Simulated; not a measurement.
# The band structure of CF

A single layer of CF with a hexagonal cell, 3.2 Å from its lowest to its highest nuclei, with a = 2.606 Å in the plane. These bands were calculated with the PBE functional (a plane-wave cutoff of 420 eV and 12 × 12 × 1 k-points). Dots are the computed points. Zero is the top of the valence band.

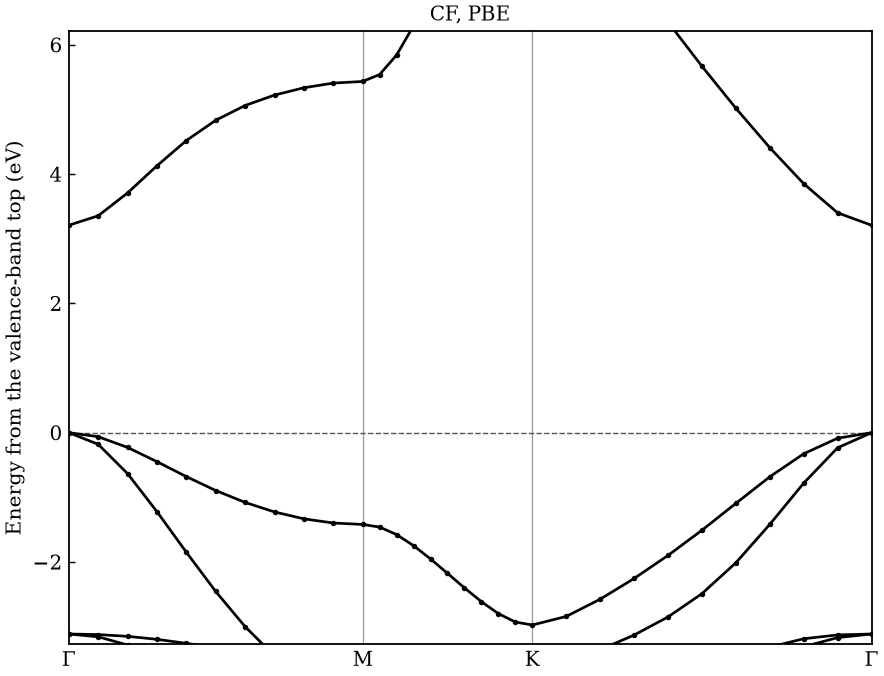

**Where on the path does the valence band peak?** At Γ.

**Where is the bottom of the conduction band?** At Γ.

**Is the gap on this path direct, and how large is it?** Direct, 3.21 eV.

PBE as a rule gives too small a gap, so the measured one is probably larger.

Run time: 20 s on 1 × NVIDIA H100 80GB HBM3 (shared by up to 6 runs) with 3 threads of AMD EPYC 7R13 (Zen 3), shared host (SCF and bands, PBE, CF, 4 atoms, k-mesh 12×12×1, cutoff 420 eV).
